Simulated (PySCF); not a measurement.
The calculation's input:

```
{"job": {"kind": "nmr", "xc": "PBE0", "basis": "pcSseg-1"}, "charge": 0, "multiplicity": 1}
C     -1.293305    -1.073928     0.035062
C     -0.274321    -0.415114    -0.512039
C      0.846949     0.208021     0.274297
C      0.956209     1.648924     0.057073
N      1.036642     2.788645    -0.124637
H     -2.076533    -1.515801    -0.585816
H     -1.384329    -1.197354     1.119062
H     -0.215292    -0.301763    -1.600170
H      1.813503    -0.243617    -0.011022
H      0.715140     0.025238     1.352604
```

Command:

```sh
OMP_NUM_THREADS=1 python probes_run.py task.json out
```

Geometry: PBE0-D3(BJ)/def2-SVP.

Computed with PySCF, PBE0/pcSseg-1, SCF density, gas phase, non-relativistic.

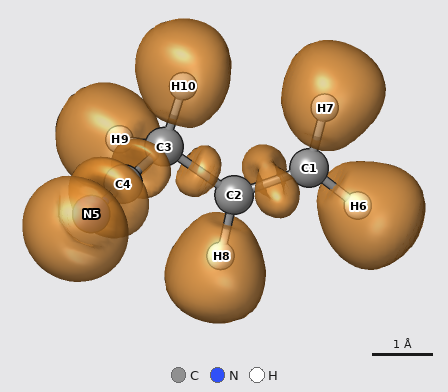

C$_{4}$H$_{5}$N. Isosurface of the electron localisation function at 0.8 (orange), seen at a tilt. Core shells and regions of very low density are left out.

Question: What do the ELF domains correspond to?

Answer: The surface consists of three regions between bonded C–C atoms (shared pairs), one region between bonded C–N atoms (shared pairs), five regions around hydrogen nuclei and one lobe on N, pointing away from the bonds (lone pairs).

Values along some short contacts:
C–N (1.16 Å): the ELF peaks at about 0.85 between the atoms; a multiple bond. C–C (1.33 Å): the ELF peaks at about 0.90 between the atoms; a short, multiple covalent bond.

Run time: the PBE0/pcSseg-1 NMR shielding run behind this (10 atoms in its input) took 5.6 s on one thread of AMD EPYC 9B45, with a peak memory of 0.51 GiB. The host was shared with other jobs, which can slow a run.
